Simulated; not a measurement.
## PbS (Galena, Fm-3m): phonons against volume

Aim: how the vibrations of PbS (Galena) shift with volume, and the expansion that follows.

Calculated with an electronic-structure code; DFT LDA, scalar-relativistic, plane waves, PAW.

The database entry behind the starting cell differs from later determinations by our own check (about 0.1 % short), so it need not match the best structure at ambient conditions.

## 1. Set-up

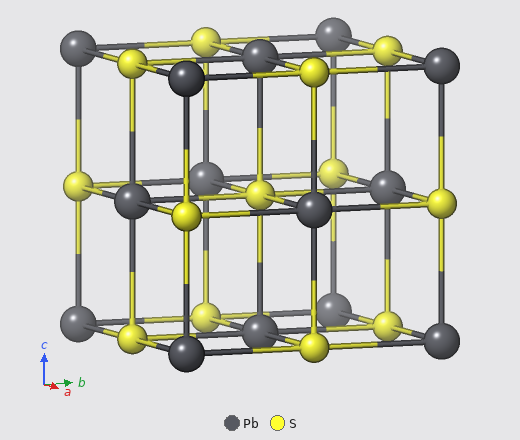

Start, viewed slightly off an axis; lead dark grey, sulfur yellow. This picture shows the conventional cell, with its axes. Some periodic images of atoms are drawn too.

## 2. Probe on a coarse mesh

Before spending time, one coarse run tells the gap and the pressure of the starting cell.

File input.yaml:

```yaml
crystal:
  lattice:
    - [0.0, 2.96575, 2.96575]
    - [2.96575, 0.0, 2.96575]
    - [2.96575, 2.96575, 0.0]
  atoms:
    - { symbol: Pb, position: [0.0, 0.0, 0.0] }
    - { symbol: S, position: [0.5, 0.5, 0.5] }
kpoints:
  mp_grid: { grid: [6, 6, 6] }
hamiltonian:
  xc: lda
scf:
  occupations: { method: gaussian, width: 0.1 }
output:
  forces: true
  stress: true
  eigenvalues: true
```

Launch:

```console
> dft run input.yaml --threads 4 --pin off --max-ram 16384MiB --backend cpu --events-out ev --progress --plain --runs-dir out
```

Numbers of over 12 decimals in the logs are rounded to 6 here.

The program printed:

```text
Engine: dft, aarch64-unknown-linux-gnu
Pseudopotentials: kind: paw
Pseudopotential: Pb, paw, valence charge 14, recommended cutoff 420 eV (normal), Pb.paw
Pseudopotential: S, paw, valence charge 6, recommended cutoff 420 eV (normal), S.paw
Functional definition: SPW92
  exchange = slater_x
  correlation = pw_c
Crystal: 2 atoms, lattice volume = 52.172 Å³
Basis set: ecut = 420 eV, 965 PW (Γ)
Bands: 14, of which v1, the nominal top of the filled ones, is band 10 counted from 1 (9 counted from 0)
Symmetry: 48 space group operations
Space group: Fm-3m (ITA 225), of the structure as read, at distance tolerance 3.7e-5 Å
k-points: 16 of 216
Non-local potential: Pb, projectors of the file, l = 0: 2, l = 1: 2, l = 2: 2, l = 3: 2
Non-local potential: S, projectors of the file, l = 0: 2, l = 1: 2, l = 2: 2
PAW form: soft (Blöchl's): semilocal exchange-correlation on the pseudo side does not see the compensation charge
PAW frozen core: Pb, regenerated for the run's functional, and the local potential with it (the file was generated under x = pbe(κ = 0.804, μ = 0.219515), c = pbe(β = 0.066725))
PAW frozen core: S, regenerated for the run's functional, and the local potential with it (the file was generated under x = pbe(κ = 0.804, μ = 0.219515), c = pbe(β = 0.066725))
PAW one-centre angular grid: Pb, 590 points (default); XC on 64 Gauss nodes
PAW one-centre angular grid: S, 110 points (default); XC on 64 Gauss nodes
Initial density: superposition of atomic densities (neutral atoms: chi_scale 0, normalization atom), corrected by the library's trained network
Initial wavefunctions: pseudopotential atomic-orbital guess
Functional: x = slater, c = lda
SCF iter   1: F=—  HF=-12472.947457 eV  |F-HF|=—  |Δ(HF+E_count)|=         —  Δρ=5.73e-3  dr2=2.44e-2  ethr=1.77e-3  ⟨swp⟩=5.5  Hψ=1252  notcnv=0
preconditioner: auto → none  [insulator: Δε(μ)=0.166 eV  Ē_g=15.294 eV  σ=0.100 eV  W_gap=0.76  n_scr=14 (ndim 8)  ℏωp=23.0 eV  f_vac=0.000  D(μ)=0.21/eV (n_scr^D=0)  ε∞_Penn≈3.3]
SCF iter   2: F=—  HF=-12472.939953 eV  |F-HF|=—  |Δ(HF+E_count)|=   7.50e-3  Δρ=2.62e-3  dr2=5.64e-3  ethr=1.22e-4  ⟨swp⟩=1.0  Hψ=352  notcnv=0
SCF iter   3: F=—  HF=-12472.938295 eV  |F-HF|=—  |Δ(HF+E_count)|=   1.66e-3  Δρ=2.90e-4  dr2=5.23e-5  ethr=2.82e-5  ⟨swp⟩=1.8  Hψ=244  notcnv=0
SCF iter   4: F=—  HF=-12472.938282 eV  |F-HF|=—  |Δ(HF+E_count)|=   1.23e-5  Δρ=5.33e-5  dr2=9.94e-7  ethr=2.62e-7  ⟨swp⟩=2.7  Hψ=369  notcnv=0
SCF iter   5: F=—  HF=-12472.938282 eV  |F-HF|=—  |Δ(HF+E_count)|=   1.89e-7  Δρ=1.69e-5  dr2=1.47e-7  ethr=4.97e-9  ⟨swp⟩=2.0  Hψ=384  notcnv=0
SCF iter   6: F=-12472.938282 eV  HF=-12472.938282 eV  |F-HF|=6.04e-10  |Δ(HF+E_count)|=   4.25e-8  Δρ=2.36e-6  dr2=1.94e-9  ethr=5.00e-10  ⟨swp⟩=5.7  Hψ=1142  notcnv=0
SCF 1 converged in 6 iterations: F = -12472.938282 eV  dr2 = 1.94e-9
  greatest PAW one-centre occupation: 0.982 electrons in one spin orbital (limit 2), on the Pb atom at site 0 (counted from 0), in its partial waves of l = 2
SCF converged after 6 iterations
Free energy (F): -12472.938282 eV
Harris-Foulkes:  -12472.938282 eV  (|F-HF|=6.04e-10)
Internal energy: -12472.937741 eV  (E = F + TS)
E sigma→0 (E₀):  -12472.938011 eV
Entropy (-TS):   -0.000541 eV (-0.271 meV/atom)
Fermi energy:    8.227874 eV
--- Per-component energies (eV) ---
  E_band       = -60.766870
  E_kinetic    = 393.909033
  E_local      = -1226.223858  (includes V_loc(G=0)·N_el)
  E_nonlocal   = 383.619440
  E_hartree    = 473.731080
  E_xc         = -315.713233
  E_vxc        = -221.505260  (∫ρ·V_xc dr)
  E_paw        = -10668.979333  (= ΣΔE_a)
  E_vpaw       = -338.029352  (= ΣTr[D̂ρ^β])
  E_aug_tail   = 0.000049  (compensation charges beyond the density's cutoff)
  E_ewald      = -1513.356403
  E_core_change = 0.075484  (= ΣΔE_core)
  E_smearing   = -0.000541  (= −TS)
  E_closure    = -0.000000  (closes the sum)
  Σ components = -12472.938282   (vs F -12472.938282, Δ=0.00e0)
--- Forces (eV/Å), atoms counted from 1 ---
  atom   1  Pb    -0.00000000     0.00000000    -0.00000000
  atom   2  S      0.00000000    -0.00000000     0.00000000
  max |Σ_I F_I| component: 4.11e-30 eV/Å
--- Stress (GPa, compression-positive) ---
       -2.638329       0.000000      -0.000000
        0.000000      -2.638329       0.000000
       -0.000000       0.000000      -2.638329
  P = ⅓ Tr σ = -2.6383 GPa (-26.383 kbar)
--- Band table (eV; the first three rows and the last of 16) ---
  k-point 0: bands = [... 6 lower, 2.0020, 5.9783, 5.9783, 5.9783, 13.2015, 13.2015, 13.2015, 14.7629]
  k-point 1: bands = [... 6 lower, 1.2630, 6.0540, 6.0540, 6.5051, 11.4113, 12.0228, 12.0228, 14.6688]
  k-point 2: bands = [... 6 lower, -0.0860, 6.2513, 6.2513, 7.3594, 9.4803, 10.5656, 10.5656, 15.3477]
  k-point 15: bands = [... 6 lower, 0.2198, 3.2591, 4.1357, 6.3228, 11.1752, 12.2815, 13.1272, 14.8779]
```

The job ended after 0.82 s (4 threads of Arm Neoverse V2, shared host; peak memory 0.29 GiB).

In the SCF lines HF is the Harris–Foulkes energy and dr2 the Hartree energy of the density residual, in eV; the loop may stop once dr2 is under the threshold and the program's other checks hold. Hψ counts applications of the Hamiltonian.

This step gave:

```yaml
pressure: -2.638 GPa
volume_per_atom: 26.09 Å³
gap_on_the_k_mesh: 0.2324 eV
```

The start is under -2.6 GPa at this level and looks like an insulator or semiconductor on this mesh.

## 3. Finding the static equilibrium

The vibrations must be taken about the equilibrium of this functional, not about the starting cell, so the structure is relaxed.

input.yaml, the sections that differ from step 2:

```yaml
kpoints:
  mp_grid: { grid: [10, 10, 10] }
scf:
  occupations: { method: gaussian, width: 0.01 }
relax:
  adjacent_minimum: "off"
  f_tol: 0.005
  max_steps: 80
  cell: { stress_tol: 0.05 }
# crystal, hamiltonian, output: as in step 2
```

The program printed:

```text
[...]
Crystal: 2 atoms, lattice volume = 52.172 Å³
Basis set: ecut = 420 eV, 965 PW (Γ)
Bands: 14, of which v1, the nominal top of the filled ones, is band 10 counted from 1 (9 counted from 0)
Symmetry: 48 space group operations
[...]
k-points: 47 of 1000
[...]
SCF iter   1: F=—  HF=-12472.943873 eV  |F-HF|=—  |Δ(HF+E_count)|=         —  Δρ=5.54e-3  dr2=2.19e-2  ethr=1.77e-3  ⟨swp⟩=6.4  Hψ=4006  notcnv=0
[...]
SCF iter   6: F=-12472.935493 eV  HF=-12472.935493 eV  |F-HF|=1.70e-9  |Δ(HF+E_count)|=   6.86e-8  Δρ=3.00e-6  dr2=4.02e-9  ethr=5.00e-10  ⟨swp⟩=5.1  Hψ=3025  notcnv=0
SCF 1 converged in 6 iterations: F = -12472.935493 eV  dr2 = 4.02e-9
[...]
relax step   1: F+E_penalty+E_count = -12472.93549306 eV  Δ(F+E_penalty+E_count) = +0.000e0 eV  max|allowed force component| = 4.536e-30 eV/Å  Δτ_max = 0.0000 Å  P = -2.580 GPa  Ω = 52.172 Å³  (6 SCF iters, dr2 threshold 1.00e-7 eV, accepted)
Crystal: 2 atoms, lattice volume = 48.565 Å³
Basis set: ecut = 420 eV, 941 PW (Γ)
[...]
iter 1 solved again at ethr=8.91e-6 eV; its pass at ethr=3.10e-3 eV (dr2=1.78e-3 eV) is discarded
[...]
SCF iter   6: F=-12472.946631 eV  HF=-12472.946631 eV  |F-HF|=2.00e-11  |Δ(HF+E_count)|=  1.49e-10  Δρ=2.96e-7  dr2=3.37e-11  ethr=3.39e-11  ⟨swp⟩=1.3  Hψ=2038  notcnv=0
SCF 2 converged in 6 iterations: F = -12472.946631 eV  dr2 = 3.37e-11
relax step   2: F+E_penalty+E_count = -12472.94663142 eV  Δ(F+E_penalty+E_count) = -1.114e-2 eV  max|allowed force component| = 3.616e-30 eV/Å  Δτ_max = 0.0000 Å  P = +1.835 GPa  Ω = 48.565 Å³  energy of the carried Pulay correction = +3.751e-4 eV  (6 SCF iters, dr2 threshold 2.00e-7 eV, accepted)
Crystal: 2 atoms, lattice volume = 50.002 Å³
[...]
SCF iter   6: F=-12472.954280 eV  HF=-12472.954280 eV  |F-HF|=1.64e-11  |Δ(HF+E_count)|=  1.42e-10  Δρ=2.73e-7  dr2=2.65e-11  ethr=5.90e-12  ⟨swp⟩=1.2  Hψ=2022  notcnv=0
SCF 3 converged in 6 iterations: F = -12472.954280 eV  dr2 = 2.65e-11
relax step   3: F+E_penalty+E_count = -12472.95427993 eV  Δ(F+E_penalty+E_count) = -7.649e-3 eV  max|allowed force component| = 2.679e-30 eV/Å  Δτ_max = 0.0000 Å  P = -0.065 GPa  Ω = 50.002 Å³  energy of the carried Pulay correction = +2.225e-4 eV  (6 SCF iters, dr2 threshold 2.00e-7 eV, accepted)
[...]
relax step   4: F+E_penalty+E_count = -12472.95429532 eV  Δ(F+E_penalty+E_count) = -1.539e-5 eV  max|allowed force component| = 2.136e-30 eV/Å  Δτ_max = 0.0000 Å  P = +0.001 GPa  Ω = 49.951 Å³  energy of the carried Pulay correction = +2.278e-4 eV  (6 SCF iters, dr2 threshold 1.05e-8 eV, accepted)
[...]
SCF iter   8: F=-12472.954080 eV  HF=-12472.954080 eV  |F-HF|=1.82e-12  |Δ(HF+E_count)|=    0.00e0  Δρ=3.44e-10  dr2=5.97e-17  ethr=1.00e-12  ⟨swp⟩=2.6  Hψ=1780  notcnv=0
SCF 5 converged in 8 iterations: F = -12472.954080 eV  dr2 = 5.97e-17
relax step   5: F+E_penalty+E_count = -12472.95408019 eV  Δ(F+E_penalty+E_count) = +2.151e-4 eV  max|allowed force component| = 1.578e-30 eV/Å  Δτ_max = 0.0000 Å  P = -0.001 GPa  Ω = 49.951 Å³  stress off target by 1.44e-3 GPa  SCF on the basis re-selected at this cell (its energy is not comparable with the rows above)  (8 SCF iters)
basis re-selected at this cell: Δ(F+E_penalty+E_count) = +2.151e-4 eV, ΔP = -0.002 GPa vs the last step (what re-selecting the basis moved, of the pressure what is left beyond the Pulay correction that the steps carried, after the strain that the cell walked since its last selection, with what the two solves' SCF thresholds leave and, on support functions, any second-order correction that the steps lacked; it is no m [...]
SCF converged after 8 iterations
Free energy (F): -12472.954080 eV
[...]
Internal energy: -12472.954080 eV  (E = F + TS)
E sigma→0 (E₀):  -12472.954080 eV
Fermi energy:    8.902246 eV
[...]
--- Stress (GPa, compression-positive) ---
       -0.001435      -0.000000      -0.000000
       -0.000000      -0.001435       0.000000
       -0.000000       0.000000      -0.001435
  P = ⅓ Tr σ = -0.0014 GPa (-0.014 kbar)
--- Band table (eV; the first three rows and the last of 47) ---
  k-point 0: bands = [... 6 lower, 2.7884, 6.4656, 6.4656, 6.4656, 14.0323, 14.0323, 14.0323, 15.3543]
  k-point 1: bands = [... 6 lower, 2.4399, 6.4957, 6.4957, 6.7303, 13.0765, 13.4331, 13.4331, 15.3374]
  k-point 2: bands = [... 6 lower, 1.6377, 6.5838, 6.5838, 7.2874, 11.6730, 12.3958, 12.3958, 15.3444]
  k-point 46: bands = [... 6 lower, 0.6568, 3.7601, 4.3274, 7.3676, 11.2995, 13.0930, 13.7097, 16.1564]
--- Relaxed structure (4 steps of the walk, 4 accepted, 1 SCFs on fresh bases) ---
  F+E_penalty+E_count = -12472.95408019 eV   max|allowed force component| = 1.578e-30 eV/Å   (the final SCF, on the basis selected at the relaxed cell)
  cell:  # Å, volume = 49.9511 Å³
    - [0, 2.923065, 2.923065]
    - [2.923065, 0, 2.923065]
    - [2.923065, 2.923065, 0]
  atoms:
    - { symbol: Pb, position: [0, 0, 0] }
    - { symbol: S, position: [0.5, 0.5, 0.5] }
```

Elapsed: 2.5 s, on 4 threads; peak memory 0.35 GiB.

Relaxation path:

```csv
step,energy less that of the first step (eV),largest force component (eV/Å),pressure (GPa),volume (Å³)
1,0.0000,0.0000,-2.58,52.17
2,-0.0111,0.0000,1.83,48.57
3,-0.0188,0.0000,-0.06,50.00
4,-0.0188,0.0000,0.00,49.95
5*,-0.0186,0.0000,0.00,49.95
```

Relaxation steps marked * repeat the geometry before them on a plane-wave basis chosen anew for their cell, so energy and pressure can jump there.

Forces are held to the 48 operations that the run works with; a distortion that breaks them can't arise in this run.

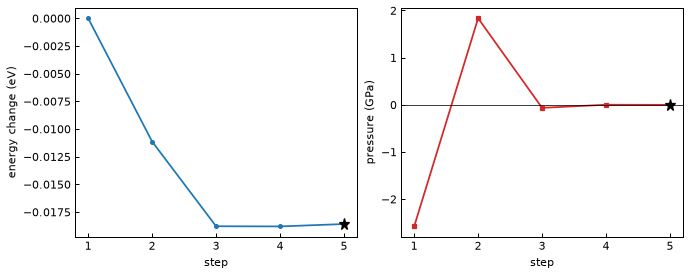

Energy and pressure along the relaxation. Stars mark steps on a basis chosen anew.

```csv
"conventional cell, symmetrised",before,after,change
a (Å),5.931,5.846,-1.4 %
b (Å),5.931,5.846,-1.4 %
c (Å),5.931,5.846,-1.4 %
volume (Å³/atom),26.09,24.98,-4.3 %
```

Final coordinates:

```xyz
2
Lattice="0.0000 2.9231 2.9231 2.9231 0.0000 2.9231 2.9231 2.9231 0.0000" Properties=species:S:1:pos:R:3 pbc="T T T"
Pb    0.0000    0.0000    0.0000
S     2.9231    2.9231    2.9231
```

Numbers from this step:

| Quantity | Value |
| --- | --- |
| pressure | -0.001435 GPa |
| volume per atom | 24.98 Å³ |
| gap on the k-mesh | 0.06444 eV |

The relaxation ends with a pressure of 0.00 GPa.

## 4. Relaxing to small residual forces and stress

The relaxation is repeated with tighter thresholds on force and stress, since phonons are sensitive to what is left; a change of mesh or smearing in the input moves the cell too.

input.yaml, the sections that differ from step 3:

```yaml
crystal:
  lattice:
    - [0.0, 2.9230646803, 2.9230646803]
    - [2.9230646803, 0.0, 2.9230646803]
    - [2.9230646803, 2.9230646803, 0.0]
  atoms:
    - { symbol: Pb, position: [0.0, 0.0, 0.0] }
    - { symbol: S, position: [0.5, 0.5, 0.5] }
kpoints:
  mp_grid: { grid: [12, 12, 12] }
relax:
  adjacent_minimum: "off"
  f_tol: 0.001
  max_steps: 60
  cell: { stress_tol: 0.01 }
# hamiltonian, scf, output: as in step 3
```

The program printed:

```text
[...]
Crystal: 2 atoms, lattice volume = 49.951 Å³
Basis set: ecut = 420 eV, 941 PW (Γ)
Bands: 14, of which v1, the nominal top of the filled ones, is band 10 counted from 1 (9 counted from 0)
Symmetry: 48 space group operations
[...]
k-points: 72 of 1728
[...]
k-point 71: bands = [... 6 lower, 0.5922, 4.0333, 4.0333, 7.7394, 10.8570, 13.3989, 13.3989, 16.9500]
--- Relaxed structure (1 steps of the walk, 1 accepted, 1 SCFs on fresh bases) ---
[...]
cell:  # Å, volume = 49.9511 Å³
    - [0.0, 2.9230646803, 2.9230646803]
    - [2.9230646803, 0.0, 2.9230646803]
    - [2.9230646803, 2.9230646803, 0.0]
  atoms:
    - { symbol: Pb, position: [0.0, 0.0, 0.0] }
    - { symbol: S, position: [0.500000, 0.500000, 0.500000] }
[key lines of the parts left out:]
SCF converged after 8 iterations
Free energy (F): -12472.953931 eV
Fermi energy:    8.902335 eV
P = ⅓ Tr σ = -0.0001 GPa (-0.001 kbar)
```

Wall time 1.6 s (4 threads); peak memory 0.37 GiB.

Little changed from the start: no atom moved by 0.005 Å and no cell edge by 0.1 %.

Numbers from this step:

| Quantity | Value |
| --- | --- |
| pressure | -7.66e-5 GPa |
| gap on the k-mesh | 0.06431 eV |

The residual pressure is -7.7e-5 GPa, small enough for phonons.

(Continued in part 2 of 3.)

[Logs are printed without paths, hosts, clocks, repeated set-up lines and the standing remarks that a program may print on its own settings, such as how far it seeks lower states.]

[Hosts, paths, dates, database ids (printed as entryN), source tags and the programs' standing remarks are cut or masked in the printed files.]

[A step with changed settings may run another functional than the one named; its input shows which.]

[Of the runs on displaced cells, only some may be shown.]
